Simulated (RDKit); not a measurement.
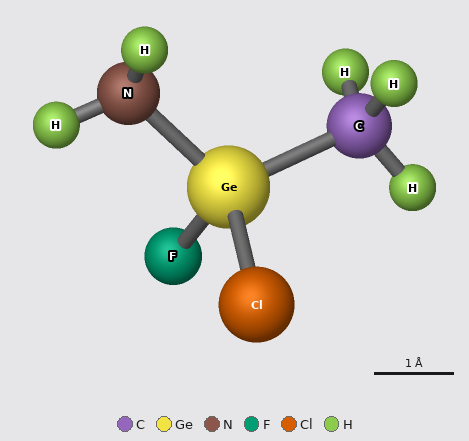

The input geometry (ball-and-stick view, seen at a tilt). Sticks mark near contacts. Bond lengths as drawn: Cl–Ge 2.16 Å, C–Ge 1.92 Å, C–H 1.09 Å, F–Ge 1.73 Å, Ge–N 1.81 Å and H–N 1.01 Å.

CH$_{5}$ClFGeN: geometry relaxation

CH$_{5}$ClFGeN, computed with UFF (RDKit 2026.09.1).

The geometry comes from this level: PBE0-D4/def2-TZVP.

The input (run.py)
```python
import json
import numpy as np
from rdkit import Chem
from rdkit.Chem import AllChem

m = Chem.MolFromMolFile("mol.sdf", removeHs=False)
symbols = [a.GetSymbol() for a in m.GetAtoms()]
start = m.GetConformer().GetPositions().copy()

ff = AllChem.UFFGetMoleculeForceField(m)
e0 = ff.CalcEnergy()
print(f"start   E = {e0:.5f} kcal/mol")
path, flag, n = [], 1, 0
while flag and n < 2000:
    flag = ff.Minimize(maxIts=20, forceTol=0.0001)
    n += 20
    path.append((n, ff.CalcEnergy(), m.GetConformer().GetPositions().tolist()))
    print(f"{n:5d}   E = {path[-1][1]:.5f} kcal/mol")
print("converged" if flag == 0 else "iteration limit reached")
final = m.GetConformer().GetPositions()
for a, p in zip(symbols, final):
    print(f"{a:<2} {p[0]:11.5f} {p[1]:11.5f} {p[2]:11.5f}")
print(f"energy gained {e0 - path[-1][1]:.4f} kcal/mol")
json.dump(dict(symbols=symbols, start=start.tolist(), start_energy=e0, energy=path[-1][1], final=final.tolist(), path=path, success=flag == 0), open("results.json", "w"))
```

File mol.sdf
```

     RDKit          3D

 10  9  0  0  0  0  0  0  0  0999 V2000
   -1.4513   -0.4544   -0.0085 C   0  0  0  0  0  0  0  0  0  0  0  0
    0.2927    0.2446   -0.4165 Ge  0  0  1  0  0  4  0  0  0  0  0  0
    1.5844   -0.2151    0.7663 N   0  0  0  0  0  0  0  0  0  0  0  0
    0.8613   -0.3914   -1.9226 F   0  0  0  0  0  0  0  0  0  0  0  0
    0.1573    2.3706   -0.7653 Cl  0  0  0  0  0  0  0  0  0  0  0  0
   -1.8074   -0.0363    0.9336 H   0  0  0  0  0  0  0  0  0  0  0  0
   -1.3930   -1.5398    0.0734 H   0  0  0  0  0  0  0  0  0  0  0  0
   -2.1438   -0.1801   -0.8034 H   0  0  0  0  0  0  0  0  0  0  0  0
    2.5211   -0.0057    0.4475 H   0  0  0  0  0  0  0  0  0  0  0  0
    1.4620    0.1563    1.6984 H   0  0  0  0  0  0  0  0  0  0  0  0
  2  1  1  0
  3  2  1  0
  2  4  1  6
  5  2  1  0
  6  1  1  0
  7  1  1  0
  8  1  1  0
  9  3  1  0
 10  3  1  0
M  END
$$$$
```

Machine: 1 thread of Arm Neoverse V2, 24 GiB of memory available, shared host.

Run as:
```bash
python run.py
```

What the program printed
```
start   E = 6.36061 kcal/mol
   20   E = -0.90131 kcal/mol
   40   E = -0.93128 kcal/mol
   60   E = -0.93332 kcal/mol
   80   E = -0.93342 kcal/mol
  100   E = -0.93342 kcal/mol
  120   E = -0.93342 kcal/mol
converged
C     -1.42074    -0.45442     0.00151
Ge     0.33347     0.20857    -0.51134
N      1.58389    -0.28171     0.78145
F      0.79033    -0.48156    -2.05991
Cl     0.26776     2.36667    -0.67232
H     -1.70834    -0.01807     0.98002
H     -1.38786    -1.56011     0.08444
H     -2.16513    -0.16238    -0.76734
H      2.49338     0.14535     0.49662
H      1.29654     0.18636     1.66977
energy gained 7.2940 kcal/mol
```

Trajectory as extended XYZ (Å, eV, eV/Å), 6 frames, from step=20 to step=120
```
10
Properties=species:S:1:pos:R:3 step=20 energy=-0.03909
C    -1.4284   -0.4629   -0.0069
Ge    0.3276    0.2150   -0.4967
N     1.5685   -0.2756    0.8038
F     0.8054   -0.4541   -2.0485
Cl    0.2516    2.3726   -0.6360
H    -1.7375   -0.0239    0.9650
H    -1.3858   -1.5672    0.0853
H    -2.1661   -0.1835   -0.7874
H     2.5015    0.0489    0.4650
H     1.3465    0.2795    1.6593
10
Properties=species:S:1:pos:R:3 step=40 energy=-0.04038
C    -1.4226   -0.4566   -0.0003
Ge    0.3321    0.2105   -0.5077
N     1.5797   -0.2802    0.7874
F     0.7938   -0.4774   -2.0559
Cl    0.2635    2.3690   -0.6653
H    -1.7140   -0.0222    0.9783
H    -1.3888   -1.5623    0.0812
H    -2.1655   -0.1645   -0.7707
H     2.4972    0.1203    0.4882
H     1.3080    0.2121    1.6678
10
Properties=species:S:1:pos:R:3 step=60 energy=-0.04047
C    -1.4210   -0.4547    0.0012
Ge    0.3333    0.2086   -0.5108
N     1.5833   -0.2816    0.7824
F     0.7906   -0.4810   -2.0594
Cl    0.2672    2.3667   -0.6714
H    -1.7091   -0.0187    0.9797
H    -1.3880   -1.5604    0.0838
H    -2.1652   -0.1623   -0.7677
H     2.4940    0.1421    0.4954
H     1.2981    0.1901    1.6696
10
Properties=species:S:1:pos:R:3 step=80 energy=-0.04048
C    -1.4208   -0.4545    0.0015
Ge    0.3334    0.2086   -0.5113
N     1.5838   -0.2817    0.7816
F     0.7904   -0.4815   -2.0598
Cl    0.2677    2.3667   -0.6722
H    -1.7084   -0.0182    0.9800
H    -1.3879   -1.5601    0.0843
H    -2.1652   -0.1624   -0.7674
H     2.4934    0.1448    0.4965
H     1.2967    0.1869    1.6697
10
Properties=species:S:1:pos:R:3 step=100 energy=-0.04048
C    -1.4207   -0.4544    0.0015
Ge    0.3335    0.2086   -0.5113
N     1.5839   -0.2817    0.7814
F     0.7903   -0.4816   -2.0599
Cl    0.2678    2.3667   -0.6723
H    -1.7084   -0.0181    0.9800
H    -1.3879   -1.5601    0.0844
H    -2.1651   -0.1624   -0.7673
H     2.4934    0.1453    0.4966
H     1.2966    0.1864    1.6698
10
Properties=species:S:1:pos:R:3 step=120 energy=-0.04048
C    -1.4207   -0.4544    0.0015
Ge    0.3335    0.2086   -0.5113
N     1.5839   -0.2817    0.7814
F     0.7903   -0.4816   -2.0599
Cl    0.2678    2.3667   -0.6723
H    -1.7083   -0.0181    0.9800
H    -1.3879   -1.5601    0.0844
H    -2.1651   -0.1624   -0.7673
H     2.4934    0.1454    0.4966
H     1.2965    0.1864    1.6698
```

Summary

```csv
quantity,value
outcome,converged
total energy,−0.001488 hartree
peak memory,0.073 GiB
```

Time and hardware: the RDKit run behind this (10 atoms in its input) took 0.16 s of wall time on one thread of Arm Neoverse V2. The machine was shared, so the time is rough.
